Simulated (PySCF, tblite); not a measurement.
# C2H4BBrO: geometry, infrared bands, NMR shifts and spin-spin couplings

Aim: predict the infrared bands, NMR shifts and spin-spin couplings of C2H4BBrO (`C=COBBr`).

The runs use tblite 0.8.0 and PySCF 2.14.0, with density-fitted response routines of our own; the level of theory stands in each step. All values are computed, except where a source is named. Atoms are numbered from 0 throughout.

### Step 1. The starting structure

9 atoms, charge 0, multiplicity 1; geometry from: force field or distance geometry start.

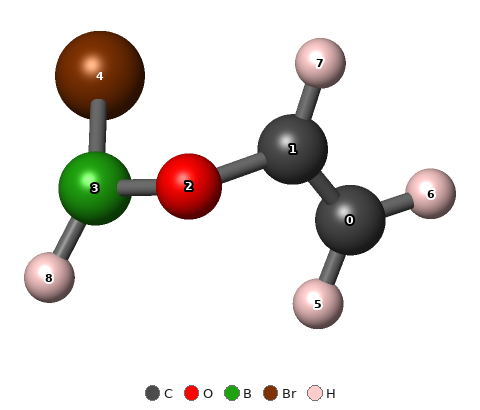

As it starts; carbon dark grey, oxygen red, boron green, bromine brown, hydrogen pink, atoms numbered.

### Step 2. Optimising the geometry with GFN2-xTB

What the job is given:

```
{"job": {"kind": "relax", "xc": "GFN2-xTB", "basis": "xTB"}, "charge": 0, "multiplicity": 1}
C     -1.314800    -0.437200     0.229100
C     -0.663400     0.450200    -0.515100
O      0.540400     0.050100    -1.136900
B      1.686900    -0.038600    -0.210200
Br     1.699300     1.192300     1.373900
H     -0.928100    -1.436800     0.314900
H     -2.244100    -0.156600     0.728000
H     -0.997600     1.481300    -0.634400
H      2.234900    -1.098600    -0.174400
```

Launch:

```sh
$ OMP_NUM_THREADS=1 python probes_run.py task.json out
```

The driver reads the jobs from task.json and runs them one after another.

The program printed:

```text
step      E/eV     max force
  0    -427.73546    3.329
  1    -428.04628    2.049
  2    -428.13542    4.181
  3    -428.27746    0.743
  4    -428.31305    0.645
  5    -428.35440    0.585
  6    -428.37189    0.608
  7    -428.42095    0.720
  8    -428.44419    0.703
  9    -428.48088    0.721
 10    -428.52243    0.771
 11    -428.56401    0.762
 12    -428.60478    0.550
 13    -428.63349    0.477
 14    -428.64616    0.479
 15    -428.67054    0.528
 16    -428.69439    0.431
 17    -428.71165    0.471
 18    -428.72462    0.348
 19    -428.73546    0.252
 20    -428.74105    0.226
 21    -428.74538    0.192
 22    -428.74795    0.130
 23    -428.74896    0.087
 24    -428.74969    0.070
 25    -428.75010    0.052
 26    -428.75036    0.042
 27    -428.75057    0.043
 28    -428.75075    0.038
 29    -428.75088    0.036
 30    -428.75098    0.028
 31    -428.75110    0.039
 32    -428.75127    0.041
 33    -428.75147    0.053
 34    -428.75172    0.069
 35    -428.75208    0.077
 36    -428.75262    0.083
 37    -428.75342    0.101
 38    -428.75458    0.134
 39    -428.75630    0.165
 40    -428.75880    0.167
 41    -428.76191    0.160
 42    -428.76489    0.180
 43    -428.76786    0.190
 44    -428.76968    0.181
 45    -428.76981    0.214
 46    -428.77383    0.108
 47    -428.77482    0.091
 48    -428.77717    0.116
 49    -428.77864    0.139
 50    -428.78079    0.134
 51    -428.78273    0.110
 52    -428.78418    0.112
 53    -428.78525    0.120
 54    -428.78612    0.096
 55    -428.78711    0.121
 56    -428.78832    0.125
 57    -428.78977    0.106
 58    -428.79119    0.108
 59    -428.79213    0.080
 60    -428.79250    0.032
 61    -428.79258    0.019
 62    -428.79261    0.017
 63    -428.79263    0.014
 64    -428.79266    0.012
 65    -428.79269    0.013
 66    -428.79271    0.010
 67    -428.79272    0.009
```

Along the way: (not every step is listed)

| step | energy from step 0 (eV) | largest force (eV/Å) |
| --- | --- | --- |
| 0 | 0.0000 | 3.3294 |
| 1 | -0.3108 | 2.0491 |
| 2 | -0.4000 | 4.1805 |
| 3 | -0.5420 | 0.7432 |
| 4 | -0.5776 | 0.6447 |
| 5 | -0.6189 | 0.5847 |
| 6 | -0.6364 | 0.6075 |
| 7 | -0.6855 | 0.7195 |
| 8 | -0.7087 | 0.7029 |
| 13 | -0.8980 | 0.4774 |
| 18 | -0.9892 | 0.3485 |
| 23 | -1.0135 | 0.0867 |
| 28 | -1.0153 | 0.0384 |
| 33 | -1.0160 | 0.0528 |
| 38 | -1.0191 | 0.1344 |
| 43 | -1.0324 | 0.1903 |
| 48 | -1.0417 | 0.1162 |
| 53 | -1.0498 | 0.1203 |
| 58 | -1.0557 | 0.1075 |
| 62 | -1.0572 | 0.0167 |
| 63 | -1.0572 | 0.0142 |
| 64 | -1.0572 | 0.0124 |
| 65 | -1.0572 | 0.0132 |
| 66 | -1.0573 | 0.0102 |
| 67 | -1.0573 | 0.0091 |

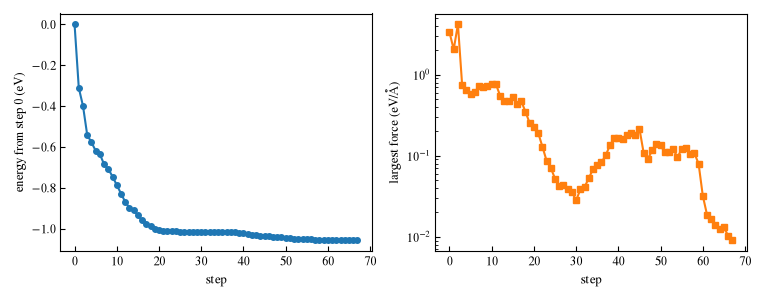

Energy and force, step by step.

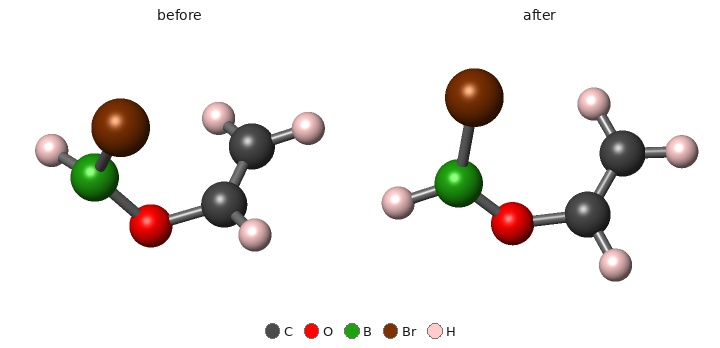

Before and after, at one scale.

Close pairs (by a distance rule), those that changed most:

| bond | before (Å) | after (Å) | change (Å) |
| --- | --- | --- | --- |
| O2–B3 | 1.477 | 1.313 | -0.164 |
| B3–Br4 | 2.006 | 1.895 | -0.111 |
| C1–O2 | 1.413 | 1.368 | -0.044 |
| B3–H8 | 1.194 | 1.171 | -0.023 |
| C0–H6 | 1.091 | 1.073 | -0.018 |
| C0–C1 | 1.329 | 1.319 | -0.009 |
| C1–H7 | 1.090 | 1.083 | -0.008 |
| C0–H5 | 1.075 | 1.076 | +0.001 |

The next job starts from the end point, and lists it.

### Step 3. Harmonic vibrations with GFN2-xTB

What the job is given:

```
{"job": {"kind": "ir", "xc": "GFN2-xTB", "basis": "xTB"}, "charge": 0, "multiplicity": 1}
C     -1.400186    -0.278398     0.346860
C     -0.701384     0.338505    -0.586858
O      0.602425     0.066568    -0.900971
B      1.675150    -0.055985    -0.153455
Br     1.686526     0.256519     1.716032
H     -0.977610    -1.044712     0.973477
H     -2.432608    -0.030612     0.504307
H     -1.116008     1.097984    -1.237910
H      2.677256    -0.343874    -0.686662
```

The program printed:

```text
mode    cm-1     km/mol
  1     104.0      0.65
  2     121.0      2.57
  3     255.0      9.27
  4     348.8     15.78
  5     532.2     15.70
  6     637.8     16.28
  7     691.2     40.31
  8     722.4     65.23
  9     860.6     13.69
 10     885.9     24.06
 11     991.7     23.73
 12    1048.7     46.50
 13    1105.1    144.42
 14    1264.9     84.05
 15    1348.1    366.91
 16    1383.1     49.26
 17    1690.6     60.87
 18    2642.4     91.97
 19    3050.2     16.22
 20    3124.2     10.27
 21    3167.6     16.37
```

Which atoms move in the most intense modes:

| cm⁻¹ | km/mol | atoms |
| --- | --- | --- |
| 722 | 65.2 | H8 56 %, B3 21 % |
| 1049 | 46.5 | H8 34 %, C1 16 %, H6 15 %, H5 13 % |
| 1105 | 144.4 | H8 47 %, B3 15 %, C1 15 % |
| 1265 | 84.0 | H7 66 % |
| 1348 | 366.9 | O2 39 %, B3 32 %, H7 16 % |
| 1383 | 49.3 | H5 39 %, H6 39 % |
| 1691 | 60.9 | C1 49 %, C0 43 % |
| 2642 | 92.0 | H8 92 % |

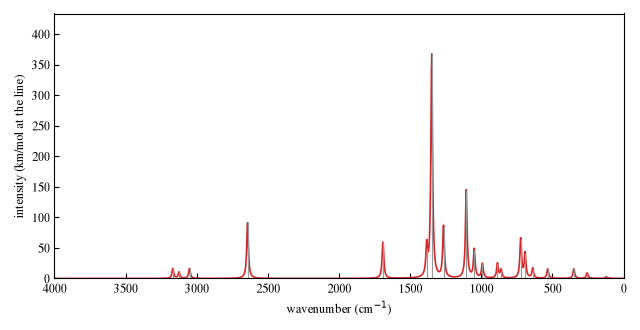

The infrared spectrum from these modes, unscaled. Lines are broadened to a width of 14 cm⁻¹ (Lorentzian).

### Step 4. Shielding tensors: PBE0/pcSseg-1

Same as in step 3 but for these lines:

```diff
@@ -1,2 +1,2 @@
-{"job": {"kind": "ir", "xc": "GFN2-xTB", "basis": "xTB"}, "charge": 0, "multiplicity": 1}
+{"job": {"kind": "nmr", "xc": "PBE0", "basis": "pcSseg-1"}, "charge": 0, "multiplicity": 1}
 C     -1.400186    -0.278398     0.346860
```

Level: GIAO PBE0/pcSseg-1 NMR shielding, non-relativistic, gas phase.

The program printed:

```text
coarse grid: 37944 points
cycle   1  E = -2752.0260592999  dE = -5.172e-01  |g| = 8.570e-01  |ddm| = 2.712e+00
cycle   2  E = -2751.9710733454  dE =  5.499e-02  |g| = 8.459e-01  |ddm| = 7.719e-01
cycle   3  E = -2752.0759968924  dE = -1.049e-01  |g| = 2.592e-01  |ddm| = 6.202e-01
cycle   4  E = -2752.0868598717  dE = -1.086e-02  |g| = 5.685e-02  |ddm| = 1.643e-01
cycle   5  E = -2752.0874091718  dE = -5.493e-04  |g| = 2.484e-02  |ddm| = 5.651e-02
cycle   6  E = -2752.0875601562  dE = -1.510e-04  |g| = 3.840e-03  |ddm| = 1.973e-02
cycle   7  E = -2752.0875629289  dE = -2.773e-06  |g| = 8.215e-04  |ddm| = 3.714e-03
final grid: 79400 points
cycle   8  E = -2752.0875594297  dE =  3.200e-08  |g| = 9.389e-04  |ddm| = 1.589e-03
cycle   9  E = -2752.0875593057  dE =  1.239e-07  |g| = 1.189e-03  |ddm| = 1.610e-03
cycle  10  E = -2752.0875596410  dE = -3.353e-07  |g| = 2.024e-04  |ddm| = 9.131e-04
cycle  11  E = -2752.0875596505  dE = -9.522e-09  |g| = 1.451e-05  |ddm| = 1.519e-04
cycle  12  E = -2752.0875596505  dE = -4.366e-11  |g| = 6.864e-06  |ddm| = 2.261e-05
converged SCF energy = -2752.0875596505

GIAO shielding tensors (ppm)
atom      isotropic    diamagn.    paramagn.     s11        s22        s33       span
  0 C       75.914     257.110    -181.196    -32.255     95.321    164.676    196.931
  1 C       33.823     251.125    -217.303    -74.320     74.042    101.746    176.066
  2 O       81.040     393.550    -312.511    -77.836     53.514    267.441    345.277
  3 B       62.072     193.871    -131.800     32.016     60.926     93.274     61.258
  4 Br    2349.780    3125.688    -775.908   1699.027   2548.133   2802.181   1103.153
  5 H       26.357      31.954      -5.597     22.030     26.088     30.953      8.923
  6 H       26.492      29.735      -3.243     24.404     26.327     28.745      4.341
  7 H       25.006      29.366      -4.360     21.965     25.774     27.279      5.314
  8 H       26.007      28.635      -2.628     22.246     23.906     31.869      9.623
```

Wall time 21 s (1 thread of Arm Neoverse N1, shared host); peak memory 0.63 GiB.

The references, computed at this level on geometries of the same kind, shield at (ppm): ¹H TMS 31.72, ¹³C TMS 186.9, ¹⁷O H2O 336.1, ¹¹B BF3·OEt2 100.1, ⁷⁹Br HBr 2622. Their shielding less the atom's gives the shift. The references are single molecules in the gas phase, so shifts against H2O, NH3, PH3, H3PO4 or CFCl3 are not on the usual liquid scales and can be off by tens of ppm.

| atoms | environment | σ (ppm) | δ (ppm) | δ scaled to CDCl3 |
| --- | --- | --- | --- | --- |
| C1 | alkene carbon bearing oxygen | 33.8 | 153.1 | 147.5 |
| C0 | β carbon of an enol-ether or enamine type C=C | 75.9 | 111.0 | 106.4 |
| H7 | hydrogen on an alkene carbon bearing oxygen | 25.01 | 6.71 | 6.43 |
| H8 | hydrogen on a boron bonded to Br, O | 26.01 | 5.71 | – |
| H5 | hydrogen on a β carbon of an enol-ether or enamine type C=C | 26.36 | 5.36 | 5.16 |
| H6 | hydrogen on a β carbon of an enol-ether or enamine type C=C | 26.49 | 5.22 | 5.03 |
| O2 | oxygen bonded to C, B | 81.0 | 255.0 | – |
| B3 | boron bonded to Br, O, H | 62.1 | 38.0 | – |
| Br4 | bromine bonded to B | 2350 | 272 | – |

The scaled column applies a straight-line fit of computed shieldings to shifts measured in CDCl3, with any fitted terms for Cl, Br or S neighbours (root-mean-square error 0.16 ppm for H, 1.9 ppm for C).

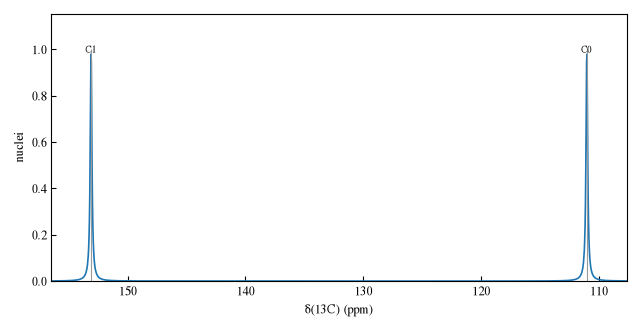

¹³C lines at the computed shifts, without couplings. Lines are broadened to a width of 0.17 ppm (Lorentzian).

The run also stored atomic charges by several schemes (e):

| atoms | Mulliken | IAO | Hirshfeld | ESP fit |
| --- | --- | --- | --- | --- |
| C0 | -0.21 | -0.35 | -0.12 | -0.51 |
| C1 | 0.09 | 0.05 | 0.04 | 0.06 |
| O2 | -0.42 | -0.31 | -0.13 | -0.22 |
| B3 | 0.39 | 0.15 | 0.17 | 0.31 |
| Br4 | -0.25 | -0.05 | -0.06 | -0.15 |

Hirshfeld charges:

| atom | value (e) |
| --- | --- |
| C0 | -0.12 |
| C1 | 0.04 |
| O2 | -0.13 |
| B3 | 0.17 |
| Br4 | -0.06 |
| H5 | 0.04 |
| H6 | 0.06 |
| H7 | 0.06 |
| H8 | -0.05 |

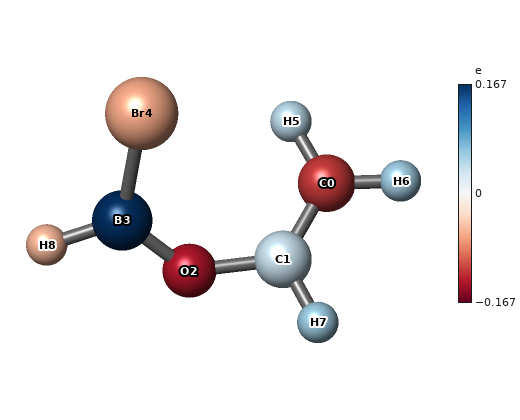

Hirshfeld charges, as colours on the atoms.

Mayer bond orders: C0–C1 1.97, C1–O2 0.90, O2–B3 1.25, B3–Br4 1.09.

### Step 5. J couplings: B3LYP/pcSseg-1+pcJ-1

Same as in step 4 but for these lines:

```diff
@@ -1,2 +1,2 @@
-{"job": {"kind": "nmr", "xc": "PBE0", "basis": "pcSseg-1"}, "charge": 0, "multiplicity": 1}
+{"job": {"kind": "j", "xc": "B3LYP", "basis": "pcJ-1"}, "charge": 0, "multiplicity": 1}
 C     -1.400186    -0.278398     0.346860
```

Method: B3LYP/pcJ-1 Br:pcSseg-1 indirect spin-spin coupling, non-relativistic, gas phase.

The program printed:

```text
coarse grid: 37944 points
cycle   1  E = -2752.5905002301  dE = -5.551e-01  |g| = 9.323e-01  |ddm| = 2.600e+00
cycle   2  E = -2752.4895397168  dE =  1.010e-01  |g| = 1.038e+00  |ddm| = 9.264e-01
cycle   3  E = -2752.6489206744  dE = -1.594e-01  |g| = 3.158e-01  |ddm| = 7.657e-01
cycle   4  E = -2752.6642315502  dE = -1.531e-02  |g| = 7.863e-02  |ddm| = 2.012e-01
cycle   5  E = -2752.6653161597  dE = -1.085e-03  |g| = 3.533e-02  |ddm| = 7.573e-02
cycle   6  E = -2752.6656148535  dE = -2.987e-04  |g| = 5.873e-03  |ddm| = 2.726e-02
cycle   7  E = -2752.6656218002  dE = -6.947e-06  |g| = 1.184e-03  |ddm| = 5.495e-03
final grid: 79400 points
cycle   8  E = -2752.6656000520  dE =  1.052e-07  |g| = 1.369e-03  |ddm| = 2.228e-03
cycle   9  E = -2752.6655997794  dE =  2.726e-07  |g| = 1.738e-03  |ddm| = 2.383e-03
cycle  10  E = -2752.6656005043  dE = -7.249e-07  |g| = 2.695e-04  |ddm| = 1.328e-03
cycle  11  E = -2752.6656005211  dE = -1.678e-08  |g| = 2.753e-05  |ddm| = 1.978e-04
cycle  12  E = -2752.6656005212  dE = -1.510e-10  |g| = 1.118e-05  |ddm| = 3.628e-05
converged SCF energy = -2752.6656005212

Indirect spin-spin couplings (Hz)
  i      j    bonds     total        FC       PSO       DSO        SD
  0 C    1 C    1     92.922    97.568    -9.298     0.206     4.445
  0 C    2 O    2      1.965     0.956     1.655     0.023    -0.669
  0 C    3 B    3      2.666     2.851    -0.044    -0.020    -0.121
  0 C    5 H    1    166.679   165.037     0.455     0.777     0.409
  0 C    6 H    1    170.395   168.815     0.526     0.653     0.401
  0 C    7 H    2      9.869    11.068    -0.698    -0.526     0.025
  0 C    8 H    4     -0.410    -0.251     0.227    -0.328    -0.058
  1 C    2 O    1     19.157    17.127     2.332    -0.146    -0.156
  1 C    3 B    2     -2.818    -2.732    -0.075    -0.084     0.073
  1 C    5 H    2     -6.843    -5.168    -1.244    -0.361    -0.069
  1 C    6 H    2      7.861     9.649    -1.311    -0.385    -0.092
  1 C    7 H    1    198.688   197.360    -0.138     1.009     0.457
  1 C    8 H    3      7.833     7.785     0.418    -0.464     0.094
  2 O    3 B    1     -9.054   -14.237     5.816    -0.196    -0.437
  2 O    5 H    3     -3.400    -3.752     0.266    -0.015     0.101
  2 O    6 H    3     -6.885    -7.170     0.120     0.273    -0.108
  2 O    7 H    2    -17.538   -17.717    -0.029     0.091     0.117
  2 O    8 H    2    -25.878   -26.324     0.515     0.010    -0.078
  3 B    5 H    4     -0.998    -1.096    -0.184     0.241     0.042
  3 B    6 H    4     -1.285    -1.244     0.431    -0.455    -0.017
  3 B    7 H    3      5.215     5.092     0.732    -0.593    -0.016
  3 B    8 H    1    201.449   200.497    -1.250     1.597     0.605
  5 H    6 H    2     -3.576    -4.299     3.811    -3.262     0.173
  5 H    7 H    3     15.816    15.762     2.878    -3.126     0.302
  5 H    8 H    5      0.423     0.553     0.673    -0.797    -0.006
  6 H    7 H    3      7.898     8.215     0.389    -0.629    -0.078
  6 H    8 H    5      0.667     0.805     1.319    -1.490     0.032
  7 H    8 H    4     -0.434    -0.467     1.545    -1.510    -0.003
```

Run time: 70 s. Hardware: 1 thread of Arm Neoverse N1, shared host; peak memory 0.89 GiB.

Couplings of 1 Hz or more, nine at most for each number of bonds (isotopes 11B, 13C, 1H, 17O):

| pair | bonds | J (Hz) | Fermi contact (Hz) | dihedral (°) |
| --- | --- | --- | --- | --- |
| B3–H8 | 1 | 201.4 | 200.5 | – |
| C1–H7 | 1 | 198.7 | 197.4 | – |
| C0–H6 | 1 | 170.4 | 168.8 | – |
| C0–H5 | 1 | 166.7 | 165.0 | – |
| C0–C1 | 1 | 92.9 | 97.6 | – |
| C1–O2 | 1 | 19.2 | 17.1 | – |
| O2–B3 | 1 | -9.1 | -14.2 | – |
| O2–H8 | 2 | -25.9 | -26.3 | – |
| O2–H7 | 2 | -17.5 | -17.7 | – |
| C0–H7 | 2 | 9.9 | 11.1 | – |
| C1–H6 | 2 | 7.9 | 9.6 | – |
| C1–H5 | 2 | -6.8 | -5.2 | – |
| H5–H6 | 2 | -3.6 | -4.3 | – |
| C1–B3 | 2 | -2.8 | -2.7 | – |
| C0–O2 | 2 | 2.0 | 1.0 | – |
| H5–H7 | 3 | 15.8 | 15.8 | 179 |
| H6–H7 | 3 | 7.9 | 8.2 | -1 |
| C1–H8 | 3 | 7.8 | 7.8 | 177 |
| O2–H6 | 3 | -6.9 | -7.2 | -178 |
| B3–H7 | 3 | 5.2 | 5.1 | 133 |
| O2–H5 | 3 | -3.4 | -3.8 | 2 |
| C0–B3 | 3 | 2.7 | 2.9 | -50 |
| B3–H6 | 4 | -1.3 | -1.2 | – |

The response was solved for the nuclei of B, C, H, O alone, so couplings that need other nuclei can be missing.

Quadrupole couplings from the field gradients of the same density:

| atom | isotope | eQq/h (MHz) | η |
| --- | --- | --- | --- |
| Br4 | 79Br | 305.0 | 0.57 |
| O2 | 17O | -8.469 | 0.32 |
| B3 | 11B | 3.165 | 0.81 |

Shifts (PBE0/pcSseg-1, unscaled) and these couplings together give the proton spectrum at 500 MHz below. Couplings to quadrupolar nuclei are left out.

¹H NMR δ 6.71 (dd, J = 15.8, 7.9 Hz, 1H), 5.71 (br, 1H), 5.36 (dd, J = 15.8, 3.6 Hz, 1H), 5.22 (dd, J = 7.9, 3.6 Hz, 1H).

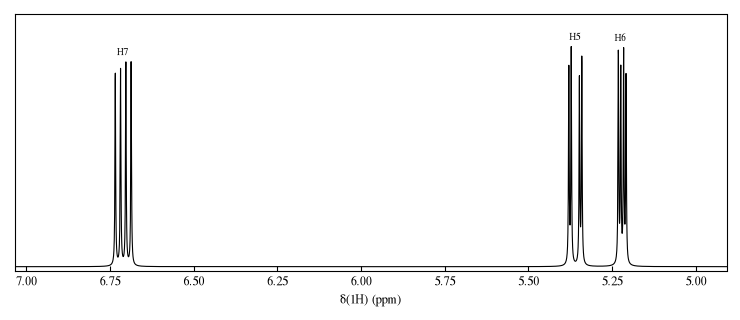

Simulated proton spectrum at 500 MHz, by exact diagonalisation of each spin system; lines 1.2 Hz wide, exchangeable protons uncoupled, protons on B, Al or Ga left out.

### Step 6. Summary of results

```
                                            quantity                       value
           strongest single infrared mode (GFN2-xTB)       1348 cm⁻¹, 367 km/mol
                        zero-point energy (GFN2-xTB)               37.1 kcal/mol
              ¹³C shifts against TMS (PBE0/pcSseg-1)            153.1, 111.0 ppm
               ¹H shifts against TMS (PBE0/pcSseg-1)  6.71, 5.71, 5.36, 5.22 ppm
              ¹⁷O shifts against H2O (PBE0/pcSseg-1)                   255.0 ppm
         ¹¹B shifts against BF3·OEt2 (PBE0/pcSseg-1)                    38.0 ppm
             ⁷⁹Br shifts against HBr (PBE0/pcSseg-1)                     272 ppm
largest coupling of the table (B3LYP/pcSseg-1+pcJ-1)     ¹J(B,H) B3–H8, 201.4 Hz
```

What this shows: The optimisation took 67 steps and gained 1.057 eV; among the close pairs (by a distance rule), O2–B3 changed most, from 1.477 to 1.313 Å. All 21 modes are real, so the xTB geometry is a minimum. The strongest single mode, at 1348 cm⁻¹, moves mainly O2 and B3. Unscaled tight-binding wavenumbers are off by several per cent, some by more. Its intensities can rank the bands wrongly. The most deshielded carbon is C1 (alkene carbon bearing oxygen), at 153.1 ppm: an sp2 carbon further deshielded by the attached heteroatom. The most deshielded hydrogen is H7 (hydrogen on an alkene carbon bearing oxygen), at 6.71 ppm: attached to an sp2 carbon and in the plane of the double bond. At PBE0/pcSseg-1: Shielding is most anisotropic at Br4 (span 1103 ppm, paramagnetic term -776 ppm). Of the pairs tabulated at B3LYP/pcSseg-1+pcJ-1, B3–H8 couples most strongly (201.4 Hz; Fermi contact 200.5 Hz). Couplings across rotatable bonds belong to this one conformer; where others are populated, the observed values are averages. Spin-orbit coupling is left out, which matters for shieldings and couplings at and beside the heavy atoms.
